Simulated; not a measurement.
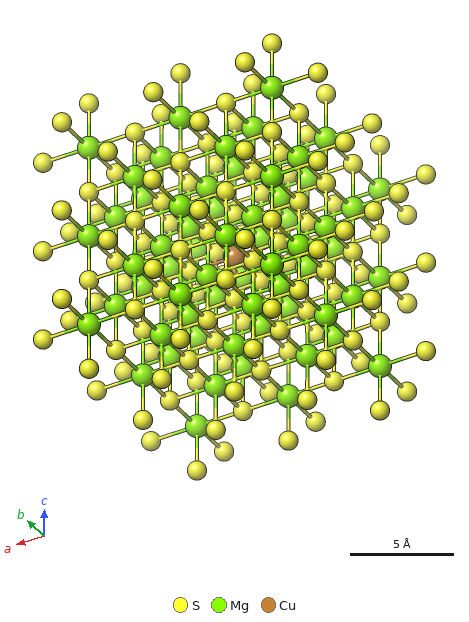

*The input geometry (ball-and-stick view of the cell of the calculation, seen at an oblique angle; bonded neighbours outside the cell are drawn too).*

# Single-point calculation of Mg31CuS32 (charge +1) (part 1 of 2)

The run: single-point calculation of Mg31CuS32 (defect cell, 64 atoms in the cell, total charge +1). Method and program: DFT, HSE06, PAW, plane waves (unnamed code).

Input file
```yaml
crystal:
  lattice:
    - [10.363961, 0.000000, 0.000000]
    - [0.000000, 10.363961, 0.000000]
    - [0.000000, 0.000000, 10.363961]
  atoms:
    - { symbol: S, position: [0.250987, 0.999904, 0.000033] }
    - { symbol: S, position: [0.251999, 0.999703, 0.499974] }
    - { symbol: S, position: [0.252240, 0.499866, 0.999935] }
    - { symbol: S, position: [0.261963, 0.499986, 0.500113] }
    - { symbol: S, position: [0.749412, 0.999917, 0.000032] }
    - { symbol: S, position: [0.748340, 0.000049, 0.500122] }
    - { symbol: S, position: [0.748105, 0.499951, 0.000212] }
    - { symbol: S, position: [0.738382, 0.499815, 0.499943] }
    - { symbol: S, position: [0.000203, 0.250759, 0.999998] }
    - { symbol: S, position: [0.000010, 0.252278, 0.500010] }
    - { symbol: S, position: [0.000166, 0.749081, 0.000050] }
    - { symbol: S, position: [0.000330, 0.747632, 0.500045] }
    - { symbol: S, position: [0.500146, 0.252170, 0.999865] }
    - { symbol: S, position: [0.500218, 0.259855, 0.500033] }
    - { symbol: S, position: [0.500225, 0.747737, 0.000213] }
    - { symbol: S, position: [0.500149, 0.739885, 0.500022] }
    - { symbol: S, position: [0.000196, 0.999944, 0.250775] }
    - { symbol: S, position: [0.000170, 0.999953, 0.749184] }
    - { symbol: S, position: [0.000055, 0.499847, 0.252237] }
    - { symbol: S, position: [0.000320, 0.499930, 0.747737] }
    - { symbol: S, position: [0.500162, 0.999739, 0.251885] }
    - { symbol: S, position: [0.500213, 0.000008, 0.748142] }
    - { symbol: S, position: [0.500291, 0.500006, 0.261296] }
    - { symbol: S, position: [0.500074, 0.499877, 0.738885] }
    - { symbol: S, position: [0.250303, 0.250040, 0.250166] }
    - { symbol: S, position: [0.250254, 0.250004, 0.749736] }
    - { symbol: S, position: [0.250241, 0.749548, 0.250130] }
    - { symbol: S, position: [0.250459, 0.749801, 0.749935] }
    - { symbol: S, position: [0.749899, 0.250026, 0.250087] }
    - { symbol: S, position: [0.750117, 0.250293, 0.749940] }
    - { symbol: S, position: [0.750167, 0.749772, 0.250398] }
    - { symbol: S, position: [0.750050, 0.749765, 0.749954] }
    - { symbol: Mg, position: [0.000199, 0.999873, 0.000008] }
    - { symbol: Mg, position: [0.000178, 0.999944, 0.499999] }
    - { symbol: Mg, position: [0.000110, 0.499956, 0.000031] }
    - { symbol: Mg, position: [0.000193, 0.499951, 0.499897] }
    - { symbol: Mg, position: [0.500180, 0.999980, 0.999996] }
    - { symbol: Mg, position: [0.500195, 0.000161, 0.499980] }
    - { symbol: Mg, position: [0.500179, 0.499939, 0.999538] }
    - { symbol: Mg, position: [0.249645, 0.249322, 0.999634] }
    - { symbol: Mg, position: [0.250921, 0.250350, 0.500287] }
    - { symbol: Mg, position: [0.249703, 0.750445, 0.000040] }
    - { symbol: Mg, position: [0.251173, 0.749345, 0.500019] }
    - { symbol: Mg, position: [0.750644, 0.249395, 0.999999] }
    - { symbol: Mg, position: [0.749339, 0.250442, 0.499930] }
    - { symbol: Mg, position: [0.750817, 0.750491, 0.000362] }
    - { symbol: Mg, position: [0.749435, 0.749504, 0.499816] }
    - { symbol: Mg, position: [0.249678, 0.999513, 0.249438] }
    - { symbol: Mg, position: [0.249718, 0.999972, 0.750511] }
    - { symbol: Mg, position: [0.250881, 0.500125, 0.250529] }
    - { symbol: Mg, position: [0.250966, 0.499935, 0.749368] }
    - { symbol: Mg, position: [0.750661, 0.999890, 0.249578] }
    - { symbol: Mg, position: [0.750723, 0.000277, 0.750561] }
    - { symbol: Mg, position: [0.749387, 0.499855, 0.250676] }
    - { symbol: Mg, position: [0.749526, 0.499772, 0.749397] }
    - { symbol: Mg, position: [0.999816, 0.249341, 0.249499] }
    - { symbol: Mg, position: [0.000202, 0.249371, 0.750520] }
    - { symbol: Mg, position: [0.000220, 0.750435, 0.249505] }
    - { symbol: Mg, position: [0.000497, 0.750506, 0.750628] }
    - { symbol: Mg, position: [0.500465, 0.250441, 0.250587] }
    - { symbol: Mg, position: [0.500182, 0.250527, 0.749134] }
    - { symbol: Mg, position: [0.500175, 0.749341, 0.250897] }
    - { symbol: Mg, position: [0.499956, 0.749445, 0.749366] }
    - { symbol: Cu, position: [0.500136, 0.500065, 0.499749] }
  symmetry: { detect: false }
kpoints:
  mp_grid: { grid: [1, 1, 1], shift: [0.25, 0.25, 0.25] }
hamiltonian:
  xc: hse06
total_charge: 1
scf:
  occupations: { method: fermi_dirac, width: 0.01 }
output:
  forces: true
  eigenvalues: true
  populations: true
  charged_corrections: { epsilon: 10 }
  eigenstates: { kpoints: [[0.25, 0.25, 0.25]], e_range: [-6.0, 6.0], localisation: true }
```

Hardware: 8 threads of Intel Xeon @ 2.50GHz, 16 GiB of memory available, shared host.

Command:
```bash
dft run in.yaml --threads 8 --pin off --max-ram 15200MiB --runs-dir r --events-out ev --progress --plain
```

The program's output
```
Pseudopotentials: kind: paw
Functional definition: HSE06
  parameter a = 0.25
  parameter omega = 0.11/bohr
  exchange = pbe_x - a*pbe_x_sr(omega) + a*exact_x_sr(omega)
  correlation = pbe_c
Crystal: 64 atoms, lattice volume = 1113.211 Å³
Basis set: ecut = 420 eV, 21823 PW (Γ), exchange–correlation on 144×144×144 points (8 copies of the dense FFT grid, shifted against one another)
Bands: 324, of which v1, the nominal top of the filled ones, is band 260 counted from 1 (259 counted from 0)
Symmetry: 1 space group operations
k-points: 1
Non-local potential: S, projectors of the file, l = 0: 2, l = 1: 2, l = 2: 2
Non-local potential: Mg, projectors of the file, l = 0: 3, l = 1: 2, l = 2: 1
Non-local potential: Cu, projectors of the file, l = 0: 3, l = 1: 2, l = 2: 3, l = 3: 1
PAW form: soft (Blöchl's): semilocal exchange-correlation on the pseudo side does not see the compensation charge
PAW frozen core: S, regenerated for the run's functional, and the local potential with it (the file was generated under x = pbe(κ = 0.804, μ = 0.2195149727645171), c = pbe(β = 0.06672455060314922))
PAW frozen core: Mg, regenerated for the run's functional, and the local potential with it (the file was generated under x = pbe(κ = 0.804, μ = 0.2195149727645171), c = pbe(β = 0.06672455060314922))
PAW frozen core: Cu, regenerated for the run's functional, and the local potential with it (the file was generated under x = pbe(κ = 0.804, μ = 0.2195149727645171), c = pbe(β = 0.06672455060314922))
PAW one-centre angular grid: S, 110 points (default); XC on 64 Gauss nodes
PAW one-centre angular grid: Mg, 110 points (default); XC on 96 Gauss nodes
PAW one-centre angular grid: Cu, 590 points (default); XC on 64 Gauss nodes
Initial density: superposition of atomic densities (neutral atoms scaled as one to the charged cell's electrons: chi_scale 0, normalization atom), corrected by the library's trained network
Initial wavefunctions: pseudopotential atomic-orbital guess
Functional: x = pbe(κ = 0.804, μ = 0.2195149727645171), c = pbe(β = 0.06672455060314922), warm-up for x = pbe(κ = 0.804, μ = 0.2195149727645171) + 0.25 (exact − pbe) at short range (hse, ω = 0.20786987370883472 Å⁻¹), c = pbe(β = 0.06672455060314922); HSE06 as pw.x's `hse` composes it (authors' and Libxc's form: `xc: wpbeh`)
```
